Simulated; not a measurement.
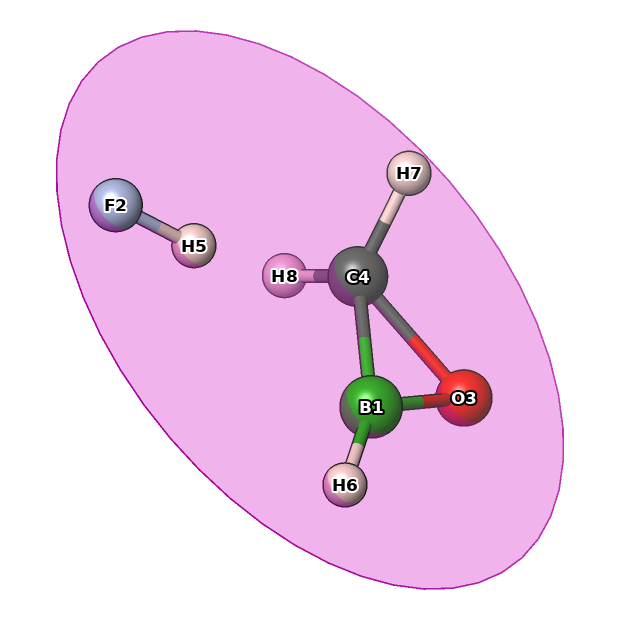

A disc through the centre of mass is drawn in. Distant atoms are faded towards the background colour. Computed geometry: PBE0-D4/def2-TZVP optimisation.

Q: Is the plane of the disc a mirror plane of the structure?

A: Yes. The reflection leaves B1, F2, O3, C4, H5, H6 in place and moves H7 ↔ H8. The point group is Cs.

Time and hardware: the PBE0-D4/def2-TZVP run behind this (8 atoms in its input) needed 56 s of wall time on 2 threads (processor not recorded). The program was a development build.
